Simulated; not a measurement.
```xyz
18
Lattice="8.0747 0.0000 0.0000 -4.0374 6.9929 0.0000 0.0000 0.0000 12.8447" Properties=species:S:1:pos:R:3 pbc="T T T"
Cs    0.0000    0.0000    1.9515
Cs    4.0374    2.3310    6.2330
Cs    0.0000    4.6620   10.5147
Cs    4.0374    2.3310    2.3300
Cs    0.0000    4.6620    6.6117
Cs    0.0000    0.0000   10.8932
Rb    0.0000    4.6620    2.1408
Rb    0.0000    0.0000    6.4224
Rb    4.0374    2.3310   10.7039
Cl    4.0374    0.0000    0.0000
Cl    0.0000    2.3310    4.2815
Cl    4.0373    4.6620    8.5632
Cl    2.0187    3.4965    0.0000
Cl   -2.0186    5.8274    4.2815
Cl    6.0560    1.1655    8.5632
Cl   -2.0187    3.4965    0.0000
Cl    2.0187    5.8274    4.2815
Cl    2.0186    1.1655    8.5632
```

Space group R-3m; a cell that goes back to a database of computed crystals (as listed there, or changed since), not necessarily the ambient phase; started from the Mg2SiNi3-166 prototype, which need not be the ambient phase.

These are results of DFT, r2SCAN+rVV10, plane waves, PAW, not measurements.

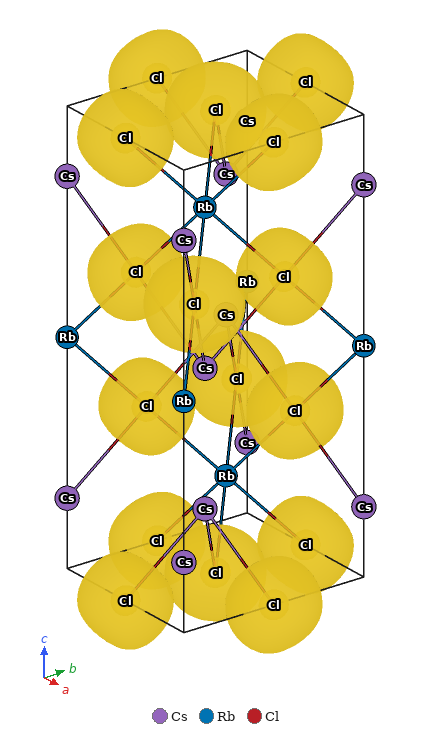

Cs$_{2}$RbCl$_{3}$. Isosurface of the ELF at 0.7 (yellow), seen slightly off an axis. Only the valence region is drawn (cores and ρ < 0.01 e/Å³ removed). Sticks mark near contacts.

Core electrons are frozen (PAW), and the valence fields are smoothed inside the atomic spheres.

**Where are the electrons localised?**

At this value the surface marks out nine regions wrapped around Cl (the valence shell of each), counted in one cell of 18 atoms. Any copies at cell faces, edges or corners count once. Along the contacts the grid gives the following. Rb–Cl (3.16 Å): the ELF is about 0.05 at the midpoint; a closed-shell, largely ionic contact. Cs–Cl (3.30 Å): the ELF is about 0.05 at the midpoint: an ionic contact with no shared pair.

Cost: the r2SCAN+rVV10 single point behind this (6 atoms in its input) needed 23 s of wall time on 2 threads of AMD EPYC 7R13 (Zen 3), with a peak memory of 1.4 GiB. Launch command: `dft run input.yaml --threads 2 --pin off --max-ram 29491MiB --backend cpu --events-out ev --progress --plain --runs-dir out`. The host was shared, so the time is rough. The program was a development build.
